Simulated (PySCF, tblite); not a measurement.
# C₁₇H₂₃OS₂+: electronic excitations, NMR shifts, part 2 of 2

tblite 0.8.0 and PySCF 2.14.0. Atoms count from 0.

## (4) NMR shifts: GIAO KT2/pcSseg-1

What the job is given:

```
{"job": {"kind": "nmr", "basis": "pcSseg-1", "pop": false, "xc": "KT2"}, "charge": 1, "multiplicity": 1}
C     -0.961973    -3.173027    -0.865896
C     -1.617362    -1.831470    -0.544689
C     -2.418330    -1.347373    -1.762391
C     -2.558301    -1.990965     0.659536
C     -0.603005    -0.766863    -0.196525
C      0.745866    -0.944586    -0.096273
C      1.585459     0.142708     0.259610
C      2.983266     0.087767     0.389885
C      3.859714    -0.939940     0.124820
S      5.558848    -0.673292     0.400652
C      6.078622    -2.227777    -0.151226
C      5.134195    -3.072371    -0.570276
S      3.493967    -2.514989    -0.506074
C      0.927520     1.381212     0.495843
C     -0.423098     1.489241     0.356510
C     -1.247190     2.741463     0.547237
C     -0.376702     3.964926     0.827132
C     -2.195656     2.501458     1.732156
C     -2.065380     2.976616    -0.731514
O     -1.159536     0.425580     0.020753
H     -0.282930    -3.086424    -1.710260
H     -0.422222    -3.566265    -0.008394
H     -1.735441    -3.888679    -1.130415
H     -3.180189    -2.080593    -2.010117
H     -1.767582    -1.220988    -2.624688
H     -2.909515    -0.401025    -1.553659
H     -3.070646    -1.057816     0.877141
H     -3.304947    -2.747747     0.437702
H     -2.005387    -2.300434     1.543542
H      1.165581    -1.916215    -0.273495
H      3.453445     0.999239     0.736952
H      7.133631    -2.430151    -0.132762
H      5.297400    -4.067446    -0.941012
H      1.512443     2.239710     0.774332
H     -1.016887     4.834756     0.944202
H      0.193237     3.844594     1.744667
H      0.303979     4.159527     0.002303
H     -2.802793     3.386915     1.896411
H     -1.632511     2.297203     2.640086
H     -2.859231     1.663703     1.535335
H     -2.717980     2.132928    -0.939003
H     -2.682730     3.861710    -0.610221
H     -1.408943     3.132115    -1.584894
```

With the program's defaults for keys left out, this is: GIAO KT2/pcSseg-1 NMR shielding, non-relativistic, gas phase.

Log:

```text
start: PBE on a coarse grid of 34922 points
cycle   1  E = -1531.1697232746  dE =  2.851e+00  |g| = 1.020e+00  |ddm| = 6.631e+00
cycle   2  E = -1530.6289836900  dE =  5.407e-01  |g| = 1.720e+00  |ddm| = 2.605e+00
cycle   3  E = -1531.3707417510  dE = -7.418e-01  |g| = 4.150e-01  |ddm| = 2.199e+00
cycle   4  E = -1531.4216651615  dE = -5.092e-02  |g| = 1.473e-01  |ddm| = 7.714e-01
cycle   5  E = -1531.4259982700  dE = -4.333e-03  |g| = 8.194e-02  |ddm| = 2.813e-01
cycle   6  E = -1531.4277046137  dE = -1.706e-03  |g| = 3.548e-02  |ddm| = 1.379e-01
cycle   7  E = -1531.4279988340  dE = -2.942e-04  |g| = 1.390e-02  |ddm| = 4.749e-02
cycle   8  E = -1531.4280516329  dE = -5.280e-05  |g| = 3.670e-03  |ddm| = 2.198e-02
final grid: 309549 points
cycle   9  E = -1552.1065933770  dE = -4.941e-02  |g| = 2.207e-01  |ddm| = 7.784e-01
cycle  10  E = -1552.0871455755  dE =  1.945e-02  |g| = 3.412e-01  |ddm| = 4.480e-01
cycle  11  E = -1552.1067072680  dE = -1.956e-02  |g| = 1.420e-01  |ddm| = 4.586e-01
cycle  12  E = -1552.1106030310  dE = -3.896e-03  |g| = 5.927e-02  |ddm| = 2.078e-01
cycle  13  E = -1552.1116983232  dE = -1.095e-03  |g| = 9.302e-03  |ddm| = 8.906e-02
cycle  14  E = -1552.1117227600  dE = -2.444e-05  |g| = 3.893e-03  |ddm| = 1.942e-02
cycle  15  E = -1552.1117282493  dE = -5.489e-06  |g| = 1.526e-03  |ddm| = 7.831e-03
cycle  16  E = -1552.1117306560  dE = -2.407e-06  |g| = 4.849e-04  |ddm| = 2.746e-03
cycle  17  E = -1552.1117289138  dE =  1.742e-06  |g| = 1.319e-04  |ddm| = 8.215e-04
cycle  18  E = -1552.1117289339  dE = -2.005e-08  |g| = 4.235e-05  |ddm| = 1.962e-04
converged SCF energy = -1552.1117289339

GIAO shielding tensors (ppm)
atom      isotropic    diamagn.    paramagn.     s11        s22        s33       span
  0 C      158.399     251.069     -92.670    143.954    147.059    184.184     40.230
  1 C      141.095     249.199    -108.104    131.854    137.643    153.789     21.935
  2 C      154.507     250.580     -96.072    135.179    144.650    183.693     48.514
  3 C      153.612     250.028     -96.416    134.598    142.687    183.549     48.951
  4 C        7.853     261.109    -253.256    -87.822     10.073    101.308    189.130
  5 C       81.808     261.964    -180.156      2.684     70.345    172.395    169.711
  6 C       45.364     259.773    -214.408    -21.402    -10.242    167.737    189.139
  7 C       79.045     248.481    -169.436      7.238     88.790    141.107    133.869
  8 C       19.412     264.297    -244.885    -32.642    -10.708    101.585    134.227
  9 S      219.339    1056.649    -837.310     99.230    256.231    302.556    203.326
 10 C       61.878     267.125    -205.247    -12.951     67.860    130.724    143.675
 11 C       61.073     268.909    -207.836    -10.495     77.749    115.966    126.461
 12 S      259.801    1063.466    -803.665    126.326    297.430    355.647    229.321
 13 C       76.223     257.873    -181.650     -1.288     74.694    155.263    156.551
 14 C        8.696     261.190    -252.494    -88.369     13.914    100.544    188.913
 15 C      141.423     249.482    -108.059    131.871    138.169    154.230     22.359
 16 C      158.292     249.920     -91.628    143.914    146.980    183.982     40.068
 17 C      153.459     249.809     -96.350    134.824    142.234    183.319     48.495
 18 C      155.027     250.587     -95.561    136.182    145.093    183.805     47.623
 19 O       47.853     414.216    -366.364   -117.718    -63.711    324.987    442.705
 20 H       30.003      33.119      -3.116     25.847     28.516     35.645      9.798
 21 H       29.988      32.851      -2.863     25.843     28.549     35.571      9.728
 22 H       29.995      30.207      -0.212     25.435     28.430     36.120     10.685
 23 H       29.987      31.093      -1.107     25.974     27.638     36.348     10.374
 24 H       30.224      33.062      -2.838     27.135     27.828     35.710      8.575
 25 H       29.591      33.713      -4.122     23.956     29.772     35.045     11.089
 26 H       29.712      33.385      -3.673     24.349     29.837     34.951     10.602
 27 H       29.969      30.886      -0.917     25.980     27.499     36.428     10.448
 28 H       30.269      32.760      -2.491     27.155     27.925     35.726      8.572
 29 H       24.605      39.344     -14.739     17.018     22.733     34.063     17.045
 30 H       24.679      33.830      -9.151     18.242     24.324     31.472     13.230
 31 H       24.393      25.184      -0.791     20.814     23.880     28.483      7.669
 32 H       24.449      29.056      -4.607     20.362     24.622     28.364      8.002
 33 H       24.999      40.071     -15.073     19.569     23.190     32.237     12.669
 34 H       30.062      28.985       1.077     25.682     28.219     36.285     10.603
 35 H       30.055      31.925      -1.869     25.961     28.283     35.922      9.961
 36 H       30.126      32.173      -2.047     26.287     28.147     35.945      9.658
 37 H       29.988      30.461      -0.473     26.073     27.459     36.432     10.359
 38 H       30.256      32.409      -2.153     27.313     27.713     35.742      8.429
 39 H       29.761      33.153      -3.392     24.485     30.030     34.767     10.283
 40 H       29.653      33.572      -3.919     24.081     29.941     34.938     10.857
 41 H       30.052      30.772      -0.720     26.042     27.718     36.397     10.356
 42 H       30.291      32.892      -2.601     27.434     27.623     35.815      8.381
```

Wall time 2.2 min (1 thread of AMD EPYC 7R43, shared host); peak memory 0.67 GiB.

The references, computed at this level on geometries of the same kind, shield at (ppm): 1H TMS 31.62, 13C TMS 185.6, 17O H2O 332.3. Their shielding less the atom's gives the shift. The references are single molecules in the gas phase, so shifts against H2O, NH3, PH3, H3PO4 or CFCl3 are not on the usual liquid scales and can be off by tens of ppm. Atoms listed in one row are averaged.

```tsv
atoms	environment	σ (ppm)	δ (ppm)
C4	alkene carbon bearing oxygen	7.9	177.7
C14	alkene carbon bearing oxygen	8.7	176.9
C8	substituted aromatic carbon next to the ring sulfur	19.4	166.2
C6	fully substituted alkene carbon	45.4	140.2
C11	aromatic CH next to the ring sulfur	61.1	124.5
C10	aromatic CH next to the ring sulfur	61.9	123.7
C13	β carbon of an enol-ether or enamine type C=C	76.2	109.4
C7	alkene CH	79.0	106.6
C5	β carbon of an enol-ether or enamine type C=C	81.8	103.8
C1	allylic quaternary sp3 carbon	141.1	44.5
C15	allylic quaternary sp3 carbon	141.4	44.2
C0, C2, C3	methyl carbon	155.5	30.1
C16, C17, C18	methyl carbon	155.6	30.0
H31	hydrogen on an aromatic CH next to the ring sulfur	24.39	7.23
H32	hydrogen on an aromatic CH next to the ring sulfur	24.45	7.17
H29	hydrogen on a β carbon of an enol-ether or enamine type C=C	24.60	7.02
H30	hydrogen on an alkene CH	24.68	6.94
H33	hydrogen on a β carbon of an enol-ether or enamine type C=C	25.00	6.62
H20, H21, H22, H23, H24 and 4 more	hydrogen on a methyl carbon	29.97	1.65
H34, H35, H36, H37, H38 and 4 more	hydrogen on a methyl carbon	30.03	1.60
S9	aromatic ring sulfur	219	–
S12	aromatic ring sulfur	260	–
O19	ether oxygen	47.9	284.5
```

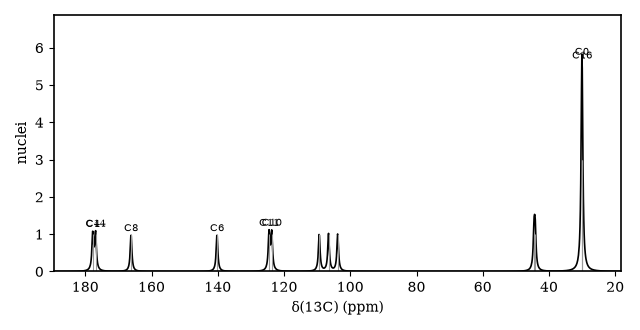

13C lines at the computed shifts, without couplings. Lines are broadened to a width of 0.59 ppm (Lorentzian).

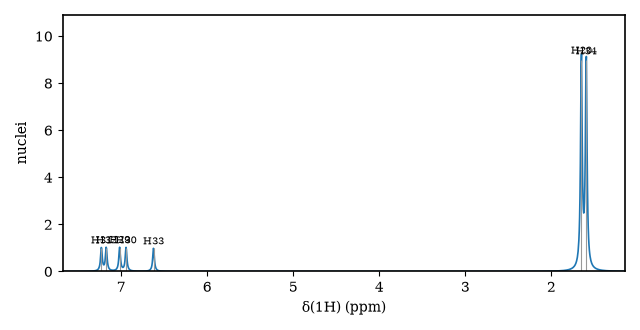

1H lines at the computed shifts, without couplings. Lines are broadened to a width of 0.02 ppm (Lorentzian).

Ring of atoms C4, C5, C6, C13, C14, O19: NICS(0) -2.6, NICS(1) -5.7, NICS(1)zz -8.4 ppm (means of both faces).

Ring of atoms C8, S9, C10, C11, S12: NICS(0) -10.1, NICS(1) -7.5, NICS(1)zz -13.2 ppm (means of both faces).

## (5) Outcome

What follows sums up all 2 parts.

| quantity | value |
| --- | --- |
| lowest singlet (PBE0/6-31G*) | 3.49 eV (355 nm), f = 1.123 |
| lowest triplet | 1.94 eV |
| vertical ionisation energy (ΔSCF) | 10.73 eV |
| 13C shifts against TMS (KT2/pcSseg-1, means over atoms taken as alike) | 177.7, 176.9, 166.2, 140.2, 124.5, 123.7, 109.4, 106.6, 103.8, 44.5, 44.2, 30.1, 30.0 ppm |
| 1H shifts against TMS (KT2/pcSseg-1, means over atoms taken as alike) | 7.23, 7.17, 7.02, 6.94, 6.62, 1.65, 1.60 ppm |
| 17O shifts against H2O (KT2/pcSseg-1) | 284.5 ppm |
| shieldings of S (KT2/pcSseg-1) | S9 219.3, S12 259.8 ppm |

What this shows: The first singlet state (HOMO→LUMO 0.95) lies at 3.49 eV and is bright. The lowest triplet lies 1.55 eV below the lowest singlet. ΔSCF puts the ionisation energy at 10.73 eV, 1.40 eV above −ε(HOMO). At PBE0/6-31G*, counted by nearest atom on the grid, the HOMO lies on C7 22 %; S9 17 %, the LUMO on C6, C8 about 19 % each; C4, C14 about 10 % each. At KT2/pcSseg-1: The largest span, 443 ppm, is at O19, where the paramagnetic term is -366 ppm.
